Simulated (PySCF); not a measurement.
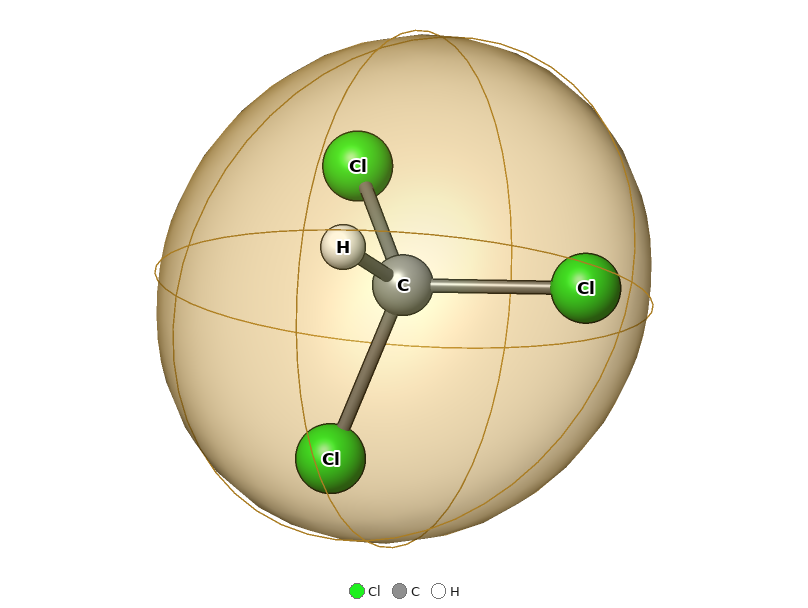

The ellipsoid shows the static dipole polarisability: its half-axes are proportional to the principal values. Geometry: a frame of a GFN2-xTB molecular-dynamics simulation, not a minimum. Method: PBE0/def2-SVPD (PySCF 2.14.0).

### How large and how anisotropic is the polarisability?

Principal values 43.7, 60.2, 61.8 bohr³; mean 55.2 bohr³ (8.19 Å³); anisotropy 17.4 bohr³, so the longest axis is 1.42 times the shortest.

The TDDFT PBE0/def2-SVPD run behind this (5 atoms in its input) needed 9.9 s on one thread of Arm Neoverse N1, with a peak memory of 0.45 GiB. The host was shared with other jobs.
